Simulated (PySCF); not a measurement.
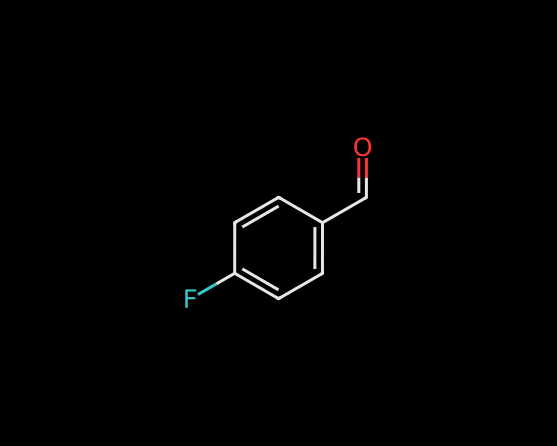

Skeletal drawing of a molecule.

Write the SMILES.

O=Cc1ccc(F)cc1

What is the molecular formula?

C7H5FO.

An optimisation with PBE0-D3(BJ)/def2-TZVP gave a structure of which point group?

Cs. Other conformers may differ.

The parts below concern this one geometry. Atoms keep their numbers from picture to picture. Computed geometry: PBE0-D3(BJ)/def2-TZVP optimisation. No frequency run is at hand to confirm it as a minimum.

## NMR shielding

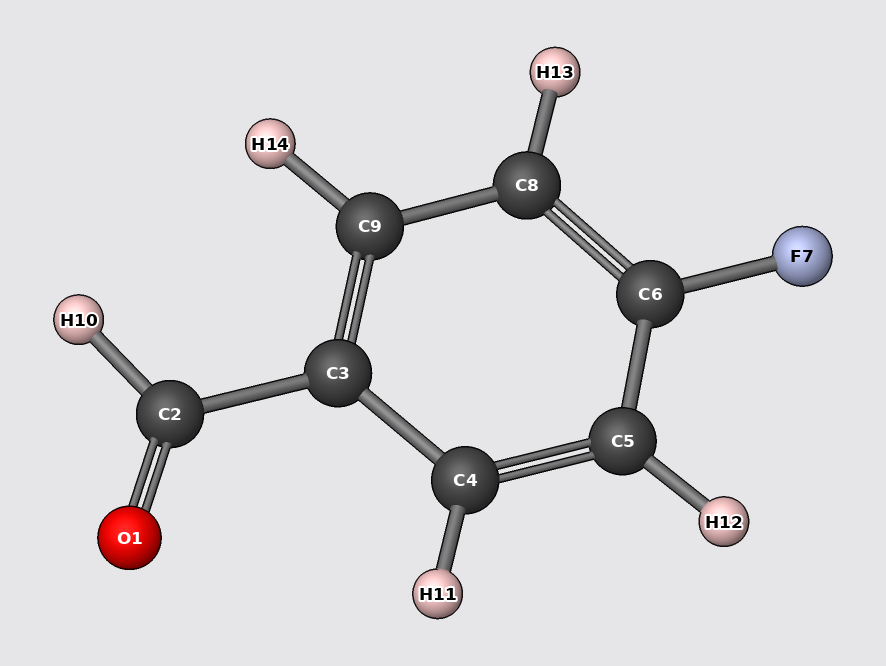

The questions are on isotropic NMR shieldings of the H atoms. No frequency run is at hand to confirm it as a minimum. Method: GIAO WP04/pcSseg-2 NMR shielding, non-relativistic, IEF-PCM chloroform (PySCF 2.14.0).

List the isotropic NMR shieldings of the H atoms.

```csv
atom,σ (ppm)
H10,21.94
H11,23.54
H12,24.48
H13,24.45
H14,23.87
```

## Bond orders

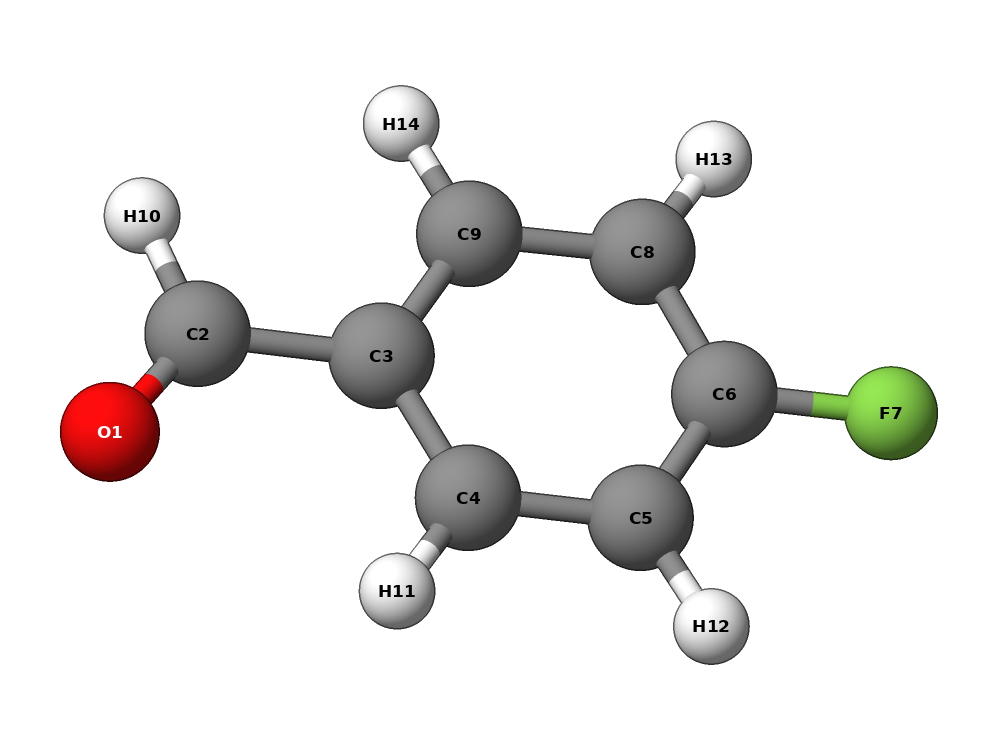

Every bond is drawn as one stick. No frequency run is at hand to confirm it as a minimum. Level of theory: PBE0/pcSseg-2 (PySCF 2.14.0).

Which bond has the highest Mayer bond order?

O1–C2, 1.93, at a length of 1.204 Å.

Which bond has the lowest Mayer bond order?

C6–F7, 0.84, at 1.334 Å.

List the Mayer bond orders of O1–C2, C2–C3, C2–H10, C3–C4, C3–C9, C4–C5, C4–H11, C5–C6, C5–H12, C6–F7, C6–C8, C8–C9, C8–H13, C9–H14.

```tsv
bond	Mayer order	length (Å)
O1–C2	1.93	1.204
C2–C3	1.04	1.471
C2–H10	1.01	1.111
C3–C4	1.37	1.395
C3–C9	1.34	1.391
C4–C5	1.39	1.380
C4–H11	1.03	1.084
C5–C6	1.44	1.386
C5–H12	1.02	1.083
C6–F7	0.84	1.334
C6–C8	1.47	1.382
C8–C9	1.39	1.384
C8–H13	1.01	1.082
C9–H14	1.03	1.085
```

## Dipole moment

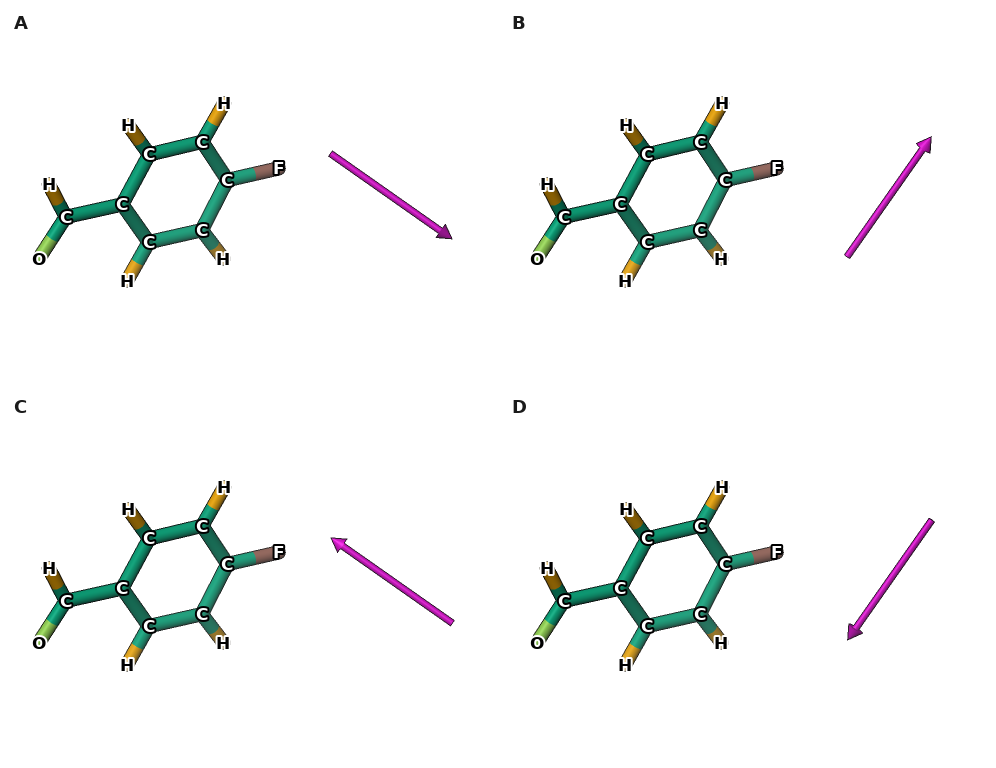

The same molecule four times, each with an arrow. No frequency run is at hand to confirm it as a minimum. Level of theory: ωB97X-D/pcSseg-2 in chloroform (IEF-PCM) (PySCF 2.14.0).

Which arrow points along the dipole moment, from the negative to the positive end?

B. The dipole moment is 2.97 D.

## Ring current

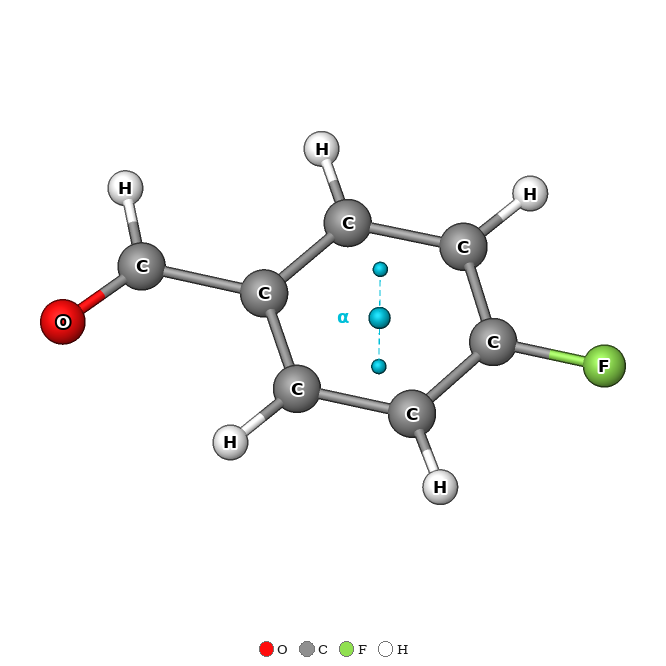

The small points mark where nucleus-independent chemical shifts (NICS) were computed: at the centre of each lettered ring and 1 Å above and below it. No frequency run is at hand to confirm it as a minimum. Method: GIAO ωB97X-D/pcSseg-2 NMR shielding, non-relativistic, IEF-PCM chloroform (PySCF 2.14.0).

Give NICS(0), NICS(1) and the out-of-plane component NICS(1)zz for each ring (means of the two sides).

```json
{"ring": "α", "members": "C6", "NICS(0)": "−9.3", "NICS(1)": "−9.8", "NICS(1)zz": "−26.8"}
```

Values in ppm.

What do the values say about the ring currents?

Ring α: diatropic, as in an aromatic ring. NICS is one index among several.

Wall time of the runs with 14 atoms in the input: WP04/pcSseg-2 NMR shielding, 47 s; PBE0/pcSseg-2 NMR shielding, 53 s; wB97X-D/pcSseg-2 NMR shielding, 64 s; PBE0-D3(BJ)/def2-TZVP geometry optimisation, 4.6 min. They ran on 2 threads of Intel Xeon Platinum 8375C. This isn't a like-for-like benchmark. The hosts were shared with other jobs.
